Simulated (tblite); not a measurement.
# Geometry relaxation of C3H10OSi (part 1 of 2)

The run: geometry relaxation of C3H10OSi, SMILES CC(O)C[SiH3]. Method and program: GFN2-xTB geometry optimisation, gas phase (tblite 0.8.0).

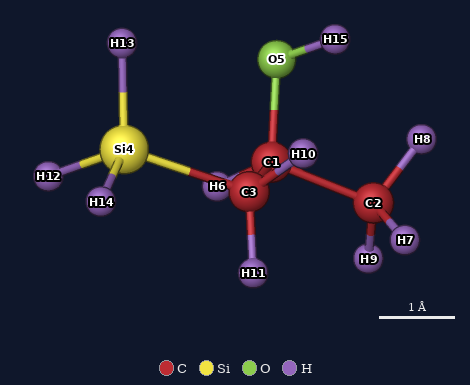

Figure 1. The input geometry (ball-and-stick view, seen at a tilt; atoms are numbered from 1 in the order of the input). Bond lengths as drawn: C–C 1.47 to 1.53 Å, C–H 1.09 to 1.13 Å, C–O 1.39 Å, C–Si 1.86 Å, H–O 1.02 Å and H–Si 1.46 to 1.49 Å.

Summary

| quantity | value |
| --- | --- |
| outcome | converged |
| total energy | −471.0762 eV |
| hardware | 1 CPU thread, shared host |
| wall time | 1.9 s |
| peak memory | 0.18 GiB |

The input
```
{"job": {"kind": "relax", "xc": "GFN2-xTB", "basis": "xTB"}, "charge": 0, "multiplicity": 1}
C     -0.546428    -0.461625     0.270991
C     -1.937947    -0.210073    -0.304272
C      0.418162     0.303114    -0.533455
Si     2.169621     0.037466     0.040104
O     -0.541491     0.013371     1.578307
H     -0.366580    -1.556773     0.322898
H     -1.840829     0.539096    -1.138992
H     -2.600086     0.177612     0.524695
H     -2.359254    -1.122453    -0.725950
H      0.209777     1.397394    -0.380979
H      0.337457     0.009623    -1.594736
H      2.465064    -1.402343     0.179675
H      2.443116     0.735708     1.293408
H      3.068410     0.606829    -1.008325
H     -0.865343     0.980652     1.524339
```

The first line tells a small driver script what to run in tblite; the rest is the geometry in Å.

Launch command:
```bash
OMP_NUM_THREADS=1 python <driver script> task.json out
```

The program's output
```
step      E/eV     max force
  0    -470.54802    2.031
  1    -470.74845    0.847
  2    -470.80626    0.540
  3    -470.84295    0.475
  4    -470.87093    0.452
  5    -470.88944    0.335
  6    -470.90135    0.274
  7    -470.91359    0.260
  8    -470.92354    0.260
  9    -470.93130    0.255
 10    -470.93689    0.307
 11    -470.94151    0.265
 12    -470.94533    0.160
 13    -470.94783    0.095
 14    -470.94920    0.096
 15    -470.95031    0.091
 16    -470.95163    0.123
 17    -470.95281    0.095
 18    -470.95356    0.061
 19    -470.95412    0.064
 20    -470.95490    0.120
 21    -470.95635    0.198
 22    -470.95880    0.251
 23    -470.96209    0.226
 24    -470.96567    0.161
 25    -470.96938    0.163
 26    -470.97342    0.221
 27    -470.97830    0.284
 28    -470.98316    0.220
 29    -470.98692    0.137
 30    -470.98969    0.115
 31    -470.99191    0.134
 32    -470.99407    0.130
 33    -470.99586    0.167
 34    -470.99730    0.227
 35    -471.00040    0.162
 36    -471.00532    0.128
 37    -471.01085    0.145
 38    -471.01509    0.140
 39    -471.01806    0.155
 40    -471.02232    0.143
 41    -471.02501    0.147
 42    -471.02771    0.152
 43    -471.02978    0.118
 44    -471.03214    0.150
 45    -471.03540    0.144
 46    -471.03937    0.166
 47    -471.04270    0.163
 48    -471.04580    0.147
 49    -471.04886    0.164
 50    -471.05154    0.156
 51    -471.05466    0.103
 52    -471.05723    0.096
 53    -471.05858    0.089
 54    -471.05977    0.068
 55    -471.06076    0.070
 56    -471.06158    0.079
 57    -471.06220    0.062
 58    -471.06266    0.052
 59    -471.06299    0.041
 60    -471.06321    0.040
 61    -471.06339    0.034
 62    -471.06351    0.026
 63    -471.06361    0.021
 64    -471.06369    0.017
 65    -471.06375    0.019
 66    -471.06382    0.020
 67    -471.06392    0.020
 68    -471.06402    0.025
 69    -471.06411    0.024
 70    -471.06419    0.026
 71    -471.06426    0.024
 72    -471.06436    0.020
 73    -471.06448    0.017
 74    -471.06460    0.021
 75    -471.06470    0.025
 76    -471.06480    0.026
 77    -471.06491    0.025
 78    -471.06504    0.030
 79    -471.06520    0.027
 80    -471.06534    0.030
 81    -471.06546    0.027
 82    -471.06559    0.027
 83    -471.06576    0.028
 84    -471.06601    0.041
 85    -471.06630    0.046
 86    -471.06657    0.035
 87    -471.06680    0.034
 88    -471.06700    0.039
 89    -471.06723    0.040
 90    -471.06751    0.038
 91    -471.06781    0.037
 92    -471.06806    0.033
 93    -471.06824    0.039
 94    -471.06840    0.032
 95    -471.06855    0.037
 96    -471.06877    0.038
 97    -471.06902    0.029
 98    -471.06929    0.037
 99    -471.06952    0.041
100    -471.06987    0.053
101    -471.07028    0.051
102    -471.07074    0.046
103    -471.07105    0.047
104    -471.07123    0.028
105    -471.07135    0.028
106    -471.07146    0.028
107    -471.07164    0.027
108    -471.07178    0.037
109    -471.07197    0.037
110    -471.07213    0.043
111    -471.07228    0.040
112    -471.07239    0.031
113    -471.07248    0.031
114    -471.07257    0.033
115    -471.07271    0.036
116    -471.07297    0.047
117    -471.07324    0.040
118    -471.07345    0.033
119    -471.07362    0.035
120    -471.07380    0.039
121    -471.07404    0.045
122    -471.07433    0.047
123    -471.07461    0.046
124    -471.07485    0.038
125    -471.07509    0.054
126    -471.07541    0.048
127    -471.07573    0.032
128    -471.07593    0.031
129    -471.07602    0.022
130    -471.07608    0.022
131    -471.07613    0.015
132    -471.07618    0.012
133    -471.07619    0.009
134    -471.07620    0.008
```

Trajectory as extended XYZ (Å, eV, eV/Å), 28 frames, from step=0 to step=134
```
15
Properties=species:S:1:pos:R:3:forces:R:3 step=0 energy=-470.54802
C    -0.5464   -0.4616    0.2710   -1.4920  -0.5760   0.2640
C    -1.9379   -0.2101   -0.3043   -0.9190   0.5140  -0.4490
C     0.4182    0.3031   -0.5335    1.0420   0.8890  -1.0520
Si    2.1696    0.0375    0.0401    1.4510  -0.2160   0.0070
O    -0.5415    0.0134    1.5783   -0.2640   1.7650   0.9680
H    -0.3666   -1.5568    0.3229    0.2410   0.5980   0.0430
H    -1.8408    0.5391   -1.1390   -0.5140  -0.5840   0.9080
H    -2.6001    0.1776    0.5247    0.4510  -0.4220  -1.1270
H    -2.3593   -1.1225   -0.7260   -0.1800   0.1890   0.1000
H     0.2098    1.3974   -0.3810   -0.1020  -0.8330  -0.5700
H     0.3375    0.0096   -1.5947   -0.0860   0.4410   0.3260
H     2.4651   -1.4023    0.1797   -0.0820   0.2260  -0.0240
H     2.4431    0.7357    1.2934   -0.0430  -0.0130   0.0370
H     3.0684    0.6068   -1.0083   -0.2410  -0.1490   0.2920
H    -0.8653    0.9807    1.5243    0.7380  -1.8290   0.2750
15
Properties=species:S:1:pos:R:3:forces:R:3 step=5 energy=-470.88944
C    -0.5798   -0.4368    0.2848    0.0580  -0.0840  -0.0730
C    -1.9700   -0.2185   -0.3214   -0.0610   0.0750   0.0240
C     0.4646    0.2999   -0.5412   -0.0710   0.1640  -0.1300
Si    2.2499    0.0290    0.0484   -0.2380   0.0300  -0.0230
O    -0.5349    0.0218    1.6196   -0.0750   0.0760  -0.0850
H    -0.3488   -1.4982    0.3386    0.0630  -0.1820   0.0470
H    -1.9074    0.5307   -1.1035   -0.1520   0.0380  -0.1390
H    -2.6256    0.1598    0.4535   -0.2710  -0.0410   0.0830
H    -2.3999   -1.1248   -0.7309    0.0190  -0.0530  -0.0230
H     0.2059    1.3588   -0.4540    0.1410   0.1390  -0.0950
H     0.3355    0.0499   -1.5959    0.1160  -0.1290   0.0450
H     2.4674   -1.4054    0.1802    0.0910  -0.0850   0.0220
H     2.4461    0.7366    1.3069    0.0750  -0.0010   0.0740
H     3.0801    0.6052   -1.0042    0.1800   0.0280  -0.0380
H    -0.8295    0.9397    1.5670    0.1230   0.0270   0.3100
15
Properties=species:S:1:pos:R:3:forces:R:3 step=10 energy=-470.93689
C    -0.5922   -0.4230    0.2750    0.0160   0.1420   0.0320
C    -2.0013   -0.2148   -0.3241    0.0570  -0.0440   0.0240
C     0.4616    0.3175   -0.5563   -0.0110  -0.0490   0.0290
Si    2.2469    0.0317    0.0464   -0.0230   0.0060   0.0180
O    -0.5385    0.0137    1.6207    0.0040  -0.0610   0.0310
H    -0.3355   -1.4921    0.3478   -0.1470   0.2330  -0.1350
H    -1.9733    0.5309   -1.1164   -0.0100   0.0010   0.0110
H    -2.6920    0.1351    0.4409    0.0360  -0.0500   0.0600
H    -2.4057   -1.1329   -0.7368    0.0460  -0.0620  -0.0260
H     0.2345    1.3879   -0.5096   -0.0120  -0.0330  -0.0320
H     0.3628    0.0270   -1.6027    0.0030  -0.0670   0.0110
H     2.4886   -1.4093    0.1840    0.0010   0.1020  -0.0130
H     2.4646    0.7282    1.3180    0.0070  -0.0580  -0.0730
H     3.1200    0.6022   -0.9933   -0.0180  -0.0480   0.1080
H    -0.7870    0.9453    1.6540    0.0510  -0.0130  -0.0450
15
Properties=species:S:1:pos:R:3:forces:R:3 step=15 energy=-470.95031
C    -0.5984   -0.3974    0.2740   -0.0490  -0.0430  -0.0130
C    -2.0091   -0.2148   -0.3229   -0.0250   0.0250  -0.0070
C     0.4596    0.3231   -0.5603   -0.0050   0.0130   0.0000
Si    2.2373    0.0340    0.0482    0.0810  -0.0090   0.0260
O    -0.5403    0.0084    1.6263    0.0100   0.0250  -0.0140
H    -0.3575   -1.4618    0.3215    0.0140  -0.0840  -0.0290
H    -1.9986    0.5311   -1.1157   -0.0290   0.0260   0.0410
H    -2.7039    0.1127    0.4494    0.0310  -0.0360   0.0010
H    -2.3897   -1.1443   -0.7402    0.0600   0.0320   0.0210
H     0.2417    1.3938   -0.5377   -0.0320   0.0380  -0.0560
H     0.3705    0.0028   -1.5988   -0.0340  -0.0190  -0.0050
H     2.4958   -1.3978    0.1833   -0.0260  -0.0290  -0.0020
H     2.4726    0.7179    1.3156   -0.0170   0.0200   0.0500
H     3.1330    0.5940   -0.9707   -0.0080   0.0080   0.0120
H    -0.7596    0.9457    1.6757    0.0290   0.0330  -0.0240
15
Properties=species:S:1:pos:R:3:forces:R:3 step=20 energy=-470.95490
C    -0.6004   -0.3953    0.2704    0.0620   0.0120  -0.0070
C    -2.0111   -0.2107   -0.3207    0.0180  -0.0070   0.0160
C     0.4599    0.3257   -0.5633    0.0070  -0.0090  -0.0350
Si    2.2422    0.0347    0.0580   -0.1170   0.0190  -0.0120
O    -0.5385    0.0107    1.6232    0.0130   0.0050  -0.0110
H    -0.3644   -1.4646    0.3038    0.0250   0.0320   0.0450
H    -2.0168    0.5449   -1.1031   -0.0040   0.0340   0.0260
H    -2.7034    0.0942    0.4601   -0.0260  -0.0160   0.0340
H    -2.3703   -1.1438   -0.7421   -0.0410   0.0000  -0.0540
H     0.2343    1.3982   -0.5647    0.0130  -0.0630   0.0050
H     0.3651   -0.0121   -1.5968    0.0390  -0.0040   0.0030
H     2.4888   -1.4014    0.1828   -0.0190  -0.0010   0.0110
H     2.4687    0.7185    1.3292   -0.0200  -0.0070   0.0140
H     3.1373    0.5950   -0.9587    0.0190   0.0200  -0.0010
H    -0.7378    0.9536    1.6696    0.0320  -0.0160  -0.0320
15
Properties=species:S:1:pos:R:3:forces:R:3 step=25 energy=-470.96938
C    -0.5878   -0.3927    0.2511   -0.1230  -0.0260   0.0090
C    -2.0161   -0.2040   -0.2997   -0.0390  -0.0430  -0.0250
C     0.4587    0.3137   -0.6056   -0.0650  -0.0420   0.0410
Si    2.2118    0.0497    0.0865    0.0770  -0.0240  -0.0320
O    -0.5033    0.0224    1.5979    0.1020   0.0930  -0.0200
H    -0.3440   -1.4578    0.3030   -0.0820  -0.0560  -0.0620
H    -2.0800    0.6218   -1.0101    0.0990  -0.0400   0.0940
H    -2.7081    0.0018    0.5185    0.0850  -0.0960  -0.0440
H    -2.3412   -1.1108   -0.8027   -0.0560   0.0500  -0.0320
H     0.2127    1.3779   -0.6497    0.0180   0.0120  -0.0360
H     0.3870   -0.0762   -1.6217    0.0320   0.0460  -0.0110
H     2.4293   -1.3929    0.1920    0.0260  -0.0060   0.0350
H     2.4184    0.7067    1.3776   -0.0650  -0.0070  -0.0450
H     3.1456    0.6119   -0.8951    0.0080   0.0230   0.0170
H    -0.6294    0.9762    1.6056   -0.0170   0.1170   0.1130
15
Properties=species:S:1:pos:R:3:forces:R:3 step=30 energy=-470.98969
C    -0.5888   -0.3932    0.2321    0.1090   0.0320  -0.0150
C    -2.0259   -0.2101   -0.2777    0.0600   0.0320   0.0430
C     0.4495    0.2884   -0.6513    0.0830   0.0250  -0.0620
Si    2.1846    0.0581    0.1079   -0.0620  -0.0280  -0.0230
O    -0.4354    0.0693    1.5626   -0.0690  -0.0150   0.0060
H    -0.3550   -1.4619    0.2907   -0.0700   0.0150   0.0620
H    -2.1163    0.7005   -0.8677   -0.0210   0.0140   0.0320
H    -2.6936   -0.1400    0.5771   -0.0780  -0.0530  -0.0090
H    -2.3325   -1.0540   -0.8911    0.0360   0.0670   0.0000
H     0.1931    1.3473   -0.7530    0.0210  -0.0210   0.0240
H     0.4225   -0.1361   -1.6549   -0.0500  -0.0200  -0.0130
H     2.3727   -1.3860    0.2166    0.0980  -0.0510   0.0230
H     2.3332    0.6922    1.4150   -0.0340   0.0420  -0.0180
H     3.1567    0.6415   -0.8181    0.0240   0.0140  -0.0280
H    -0.5110    1.0315    1.5596   -0.0460  -0.0530  -0.0230
15
Properties=species:S:1:pos:R:3:forces:R:3 step=35 energy=-471.00040
C    -0.5761   -0.3894    0.2246   -0.1550  -0.0210   0.0410
C    -2.0198   -0.2040   -0.2605   -0.0990   0.0390  -0.0470
C     0.4583    0.2756   -0.6802   -0.1040  -0.0870   0.0800
Si    2.1762    0.0509    0.1093    0.0910  -0.0060  -0.0100
O    -0.4189    0.0842    1.5497    0.0370   0.0020   0.0150
H    -0.3765   -1.4624    0.3051    0.0800  -0.0080  -0.0050
H    -2.1321    0.7390   -0.7920   -0.0410   0.0650   0.0610
H    -2.7002   -0.2159    0.5917    0.0820   0.0100  -0.0410
H    -2.3183   -1.0063   -0.9304    0.0920   0.0110  -0.0430
H     0.1941    1.3315   -0.7879    0.0600  -0.0070  -0.0060
H     0.4220   -0.1627   -1.6775   -0.0250  -0.0140   0.0170
H     2.3822   -1.3945    0.2354    0.0710   0.0550   0.0000
H     2.2822    0.6989    1.4171   -0.0100   0.0090  -0.0600
H     3.1635    0.6564   -0.7930   -0.0180  -0.0410   0.0110
H    -0.4829    1.0463    1.5362   -0.0590  -0.0090  -0.0130
15
Properties=species:S:1:pos:R:3:forces:R:3 step=40 energy=-471.02232
C    -0.5859   -0.3915    0.2315    0.0420  -0.0130   0.0090
C    -2.0244   -0.1809   -0.2470    0.0760  -0.0280  -0.0220
C     0.4574    0.2278   -0.6982    0.0040   0.0120   0.0000
Si    2.1828    0.0261    0.0944   -0.0880   0.0610  -0.0180
O    -0.4032    0.1049    1.5432   -0.0430   0.0540   0.0120
H    -0.4046   -1.4664    0.3385    0.0300  -0.0020  -0.0640
H    -2.1638    0.8217   -0.6488   -0.0100  -0.0040   0.0400
H    -2.7033   -0.3300    0.5882   -0.0510   0.0050   0.0130
H    -2.2622   -0.9085   -1.0158   -0.0450   0.0410  -0.1100
H     0.2335    1.2943   -0.8169   -0.0140  -0.0630   0.0210
H     0.3919   -0.2068   -1.6978    0.0140  -0.0720   0.1230
H     2.4722   -1.3952    0.2705    0.0040  -0.0100  -0.0220
H     2.1972    0.7273    1.3728    0.0810   0.0200   0.0660
H     3.1720    0.6621   -0.7756    0.0280  -0.0210  -0.0900
H    -0.5059    1.0628    1.5089   -0.0280   0.0180   0.0430
15
Properties=species:S:1:pos:R:3:forces:R:3 step=45 energy=-471.03540
C    -0.5903   -0.3900    0.2436   -0.0170   0.0010  -0.0090
C    -2.0240   -0.1792   -0.2533   -0.0850   0.0370  -0.0180
C     0.4577    0.2155   -0.6836    0.0440   0.0040   0.0290
Si    2.1906    0.0328    0.0882    0.0800  -0.0060   0.0800
O    -0.4244    0.1128    1.5561   -0.0300  -0.0670   0.0020
H    -0.3990   -1.4655    0.3306   -0.0500   0.0160   0.0990
H    -2.1778    0.8414   -0.6077    0.0840  -0.0290   0.0150
H    -2.7193   -0.3534    0.5684    0.0340  -0.0970  -0.0880
H    -2.2519   -0.8666   -1.0685    0.0260   0.0990   0.1010
H     0.2428    1.2776   -0.8168   -0.0680   0.0580  -0.0560
H     0.3817   -0.2498   -1.6644    0.0520  -0.0210  -0.0360
H     2.5158   -1.3854    0.2677   -0.0550   0.0570  -0.0090
H     2.2186    0.7445    1.3685    0.0670  -0.0340  -0.0640
H     3.1772    0.6435   -0.8110   -0.0570  -0.0060  -0.0200
H    -0.5441    1.0693    1.5300   -0.0260  -0.0100  -0.0240
15
Properties=species:S:1:pos:R:3:forces:R:3 step=50 energy=-471.05154
C    -0.5961   -0.3967    0.2566   -0.0190  -0.0050   0.0440
C    -2.0222   -0.1615   -0.2517    0.0310   0.0040   0.0160
C     0.4664    0.1843   -0.6736   -0.0780   0.0180  -0.0290
Si    2.2112    0.0388    0.0874   -0.0880   0.0090  -0.1190
O    -0.4503    0.1256    1.5630    0.0200   0.0370   0.0270
H    -0.4204   -1.4695    0.3807   -0.0330  -0.0460  -0.0210
H    -2.1601    0.8983   -0.4788   -0.0800  -0.1000   0.0790
H    -2.7298   -0.4711    0.5195    0.0400   0.1120  -0.1010
H    -2.2271   -0.7347   -1.1530    0.0960   0.0080   0.0100
H     0.2322    1.2408   -0.8481    0.0270  -0.0680  -0.0370
H     0.3961   -0.3204   -1.6386    0.0690   0.0430   0.0250
H     2.5610   -1.3663    0.2788   -0.0360  -0.0460   0.0240
H     2.2372    0.7706    1.3470    0.0820   0.0410   0.0530
H     3.1599    0.6320   -0.8633   -0.0320   0.0220   0.0220
H    -0.6044    1.0774    1.5216    0.0020  -0.0290   0.0060
15
Properties=species:S:1:pos:R:3:forces:R:3 step=55 energy=-471.06076
C    -0.6010   -0.3947    0.2667    0.0080  -0.0050  -0.0270
C    -2.0197   -0.1564   -0.2512   -0.0280  -0.0080  -0.0190
C     0.4600    0.1821   -0.6711    0.0250  -0.0430   0.0270
Si    2.2040    0.0507    0.0885   -0.0010  -0.0190   0.0280
O    -0.4555    0.1263    1.5738    0.0470   0.0180  -0.0490
H    -0.4366   -1.4717    0.3857    0.0100   0.0280  -0.0060
H    -2.1837    0.9069   -0.4301    0.0000  -0.0310  -0.0110
H    -2.7385   -0.4977    0.4908   -0.0210  -0.0070  -0.0190
H    -2.1889   -0.6998   -1.1786    0.0320   0.0460   0.0300
H     0.2173    1.2254   -0.8926   -0.0010  -0.0090   0.0440
H     0.4265   -0.3501   -1.6220   -0.0350  -0.0130  -0.0040
H     2.5402   -1.3607    0.2807   -0.0340   0.0000   0.0150
H     2.2873    0.7766    1.3545    0.0060   0.0120  -0.0360
H     3.1455    0.6324   -0.8735   -0.0090   0.0320  -0.0060
H    -0.6033    1.0781    1.5261    0.0030   0.0010   0.0340
```

Hardware: one thread of Arm Neoverse V2. The machine was shared with other jobs.
